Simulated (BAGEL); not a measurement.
# C3H4OS (SMILES S=C1CCO1): HF/3-21G (density fitting with qzvpp-jkfit)

Aim: the energy change on altering one bond length of C3H4OS at HF/3-21G (density fitting with qzvpp-jkfit), from 2 runs. 

The results are computed with BAGEL 1.2.2.

### 1 The molecule

C3H4OS: 9 atoms, total charge 0, spin state singlet. As SMILES, `S=C1CCO1`. The shape is that of a GFN2-xTB optimisation.

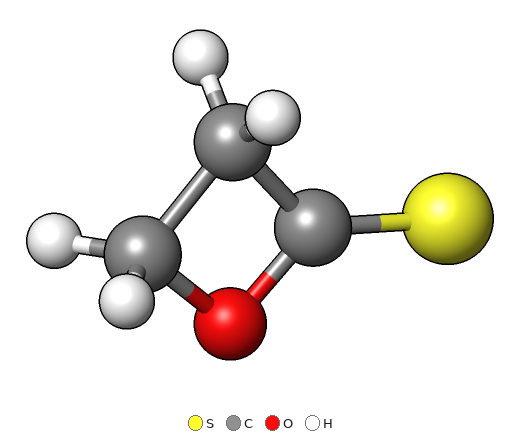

Viewed from a chosen angle; sulfur yellow, carbon grey, oxygen red, hydrogen white.

### 2 A single-point energy at HF/3-21G (density fitting with qzvpp-jkfit)

job.json

```json
{ "bagel": [

{
  "title": "molecule",
  "basis": "3-21g",
  "df_basis": "qzvpp-jkfit",
  "angstrom": true,
  "geometry": [
    { "atom": "S", "xyz": [   -0.424670,    0.927340,   -2.506900 ] },
    { "atom": "C", "xyz": [   -0.334820,    0.383820,   -1.000000 ] },
    { "atom": "C", "xyz": [    0.764470,   -0.046730,   -0.064340 ] },
    { "atom": "C", "xyz": [   -0.406350,   -0.280920,    0.898850 ] },
    { "atom": "O", "xyz": [   -1.329030,    0.158940,   -0.112530 ] },
    { "atom": "H", "xyz": [    1.311670,   -0.932100,   -0.379700 ] },
    { "atom": "H", "xyz": [    1.465410,    0.737430,    0.210890 ] },
    { "atom": "H", "xyz": [   -0.599280,   -1.316420,    1.180630 ] },
    { "atom": "H", "xyz": [   -0.447390,    0.368650,    1.773090 ] }
  ]
},
{
  "title": "hf"
},
{
  "title": "print",
  "file": "orbitals.molden",
  "orbitals": true
}

]}
```

On the command line:

```sh
$ BAGEL_NUM_THREADS=1 BAGEL job.json > job.out
```

Standard output:

```text
* using 1 threads per process

  ===============================================================
  ===============================================================

  *** Geometry ***

  { "atom" : "S", "xyz" : [     -0.802510,      1.752419,     -4.737354 ] },
  { "atom" : "C", "xyz" : [     -0.632718,      0.725315,     -1.889726 ] },
  { "atom" : "C", "xyz" : [      1.444639,     -0.088307,     -0.121585 ] },
  { "atom" : "C", "xyz" : [     -0.767890,     -0.530862,      1.698580 ] },
  { "atom" : "O", "xyz" : [     -2.511503,      0.300353,     -0.212651 ] },
  { "atom" : "H", "xyz" : [      2.478697,     -1.761414,     -0.717529 ] },
  { "atom" : "H", "xyz" : [      2.769224,      1.393541,      0.398524 ] },
  { "atom" : "H", "xyz" : [     -1.132475,     -2.487673,      2.231067 ] },
  { "atom" : "H", "xyz" : [     -0.845445,      0.696648,      3.350654 ] },

  Number of auxiliary basis functions:      502

  Since a DF basis is specified, we compute 2- and 3-index integrals:
    o Being stored without compression. Storage requirement is 0.013 GB

  Number of basis functions:       57
  Number of electrons      :       46

    * METHOD: MOLECULE                             0.18

  *** RHF ***

  === Nuclear Repulsion ===
   211.6243145523

      * DIIS with orbital gradients will be used.

  === RHF iteration (3-21g) ===
      0       -585.12550672          0.01786310           0.04
      1       -585.20222590          0.01130317           0.05
      2       -585.23072652          0.00167141           0.04
      3       -585.23212159          0.00035213           0.05
      4       -585.23219700          0.00012262           0.04
      5       -585.23221367          0.00004203           0.05
      6       -585.23221576          0.00001716           0.04
      7       -585.23221609          0.00001146           0.04
      8       -585.23221619          0.00000254           0.05
      9       -585.23221619          0.00000092           0.04
     10       -585.23221619          0.00000040           0.05
     11       -585.23221619          0.00000018           0.04
     12       -585.23221619          0.00000006           0.05
     13       -585.23221619          0.00000003           0.05
     14       -585.23221619          0.00000001           0.04
    * SCF iteration converged.

    * Permanent dipole moment:
           (   -1.087072,     0.674212,    -1.626072) a.u.

    * METHOD: HF                                   0.78

    * METHOD: PRINT                                0.01

  ===============================================================
```

It took 1.1 s on 1 thread of Arm Neoverse V2, shared host.

### 3 The distorted shape at the same level

input.json

```json
{ "bagel": [

{
  "title": "molecule",
  "basis": "3-21g",
  "df_basis": "qzvpp-jkfit",
  "angstrom": true,
  "geometry": [
    { "atom": "S", "xyz": [   -0.634924,    0.692123,   -2.589458 ] },
    { "atom": "C", "xyz": [   -0.545074,    0.148603,   -1.082558 ] },
    { "atom": "C", "xyz": [    0.554216,   -0.281947,   -0.146898 ] },
    { "atom": "C", "xyz": [   -0.616604,   -0.516137,    0.816292 ] },
    { "atom": "O", "xyz": [   -1.539284,   -0.076277,   -0.195088 ] },
    { "atom": "H", "xyz": [    1.101416,   -1.167317,   -0.462258 ] },
    { "atom": "H", "xyz": [    1.465410,    0.737430,    0.210890 ] },
    { "atom": "H", "xyz": [   -0.809534,   -1.551637,    1.098072 ] },
    { "atom": "H", "xyz": [   -0.657644,    0.133433,    1.690532 ] }
  ]
},
{ "title": "hf" },
{ "title": "print", "file": "orbitals.molden", "orbitals": true }

]}
```

On the command line:

```sh
$ BAGEL_NUM_THREADS=1 BAGEL input.json > input.out
```

Standard output:

```text
* using 1 threads per process

  ===============================================================
  ===============================================================

  *** Geometry ***

  { "atom" : "S", "xyz" : [     -1.199832,      1.307923,     -4.893366 ] },
  { "atom" : "C", "xyz" : [     -1.030041,      0.280819,     -2.045738 ] },
  { "atom" : "C", "xyz" : [      1.047316,     -0.532803,     -0.277597 ] },
  { "atom" : "C", "xyz" : [     -1.165213,     -0.975358,      1.542568 ] },
  { "atom" : "O", "xyz" : [     -2.908825,     -0.144143,     -0.368663 ] },
  { "atom" : "H", "xyz" : [      2.081375,     -2.205909,     -0.873541 ] },
  { "atom" : "H", "xyz" : [      2.769224,      1.393541,      0.398524 ] },
  { "atom" : "H", "xyz" : [     -1.529798,     -2.932169,      2.075055 ] },
  { "atom" : "H", "xyz" : [     -1.242767,      0.252152,      3.194642 ] },

  Number of auxiliary basis functions:      502

  Since a DF basis is specified, we compute 2- and 3-index integrals:
    o Being stored without compression. Storage requirement is 0.013 GB

  Number of basis functions:       57
  Number of electrons      :       46

    * METHOD: MOLECULE                             0.18

  *** RHF ***

  === Nuclear Repulsion ===
   210.3180019386

      * DIIS with orbital gradients will be used.

  === RHF iteration (3-21g) ===
      0       -585.08252208          0.01757249           0.05
      1       -585.15896746          0.01127654           0.04
      2       -585.18756181          0.00171743           0.05
      3       -585.18906821          0.00037015           0.04
      4       -585.18914750          0.00012899           0.05
      5       -585.18916586          0.00004814           0.05
      6       -585.18916841          0.00002080           0.05
      7       -585.18916887          0.00001234           0.04
      8       -585.18916900          0.00000310           0.05
      9       -585.18916901          0.00000127           0.04
     10       -585.18916901          0.00000055           0.05
     11       -585.18916901          0.00000023           0.05
     12       -585.18916901          0.00000008           0.05
     13       -585.18916901          0.00000004           0.05
     14       -585.18916901          0.00000002           0.05
     15       -585.18916901          0.00000001           0.05
    * SCF iteration converged.

    * Permanent dipole moment:
           (   -1.053566,     0.682143,    -1.616111) a.u.

    * METHOD: HF                                   0.87

    * METHOD: PRINT                                0.01

  ===============================================================
```

Run time: 1.2 s. Hardware: 1 thread of Arm Neoverse V2, shared host.

### 4 Summary of results

At HF/3-21G (density fitting with qzvpp-jkfit):

```
                                                         quantity          value
                                        first shape: total energy  -585.23222 Eh
                                       first shape: dipole moment         5.26 D
                                         first shape: HOMO energy       -9.45 eV
                                         first shape: LUMO energy        2.41 eV
                                       first shape: HOMO–LUMO gap       11.86 eV
                                    distorted shape: total energy  -585.18917 Eh
                                   distorted shape: dipole moment         5.20 D
                                     distorted shape: HOMO energy       -9.47 eV
                                     distorted shape: LUMO energy        2.08 eV
                                   distorted shape: HOMO–LUMO gap       11.55 eV
energy change with the C3–H7 bond stretched from 1.087 to 1.413 Å       1.171 eV
```

**Reading.** With the C3–H7 bond stretched from 1.087 to 1.413 Å the energy rises by 1.17 eV (113 kJ/mol). The first shape isn't relaxed at this level, so the change isn't measured from a minimum.
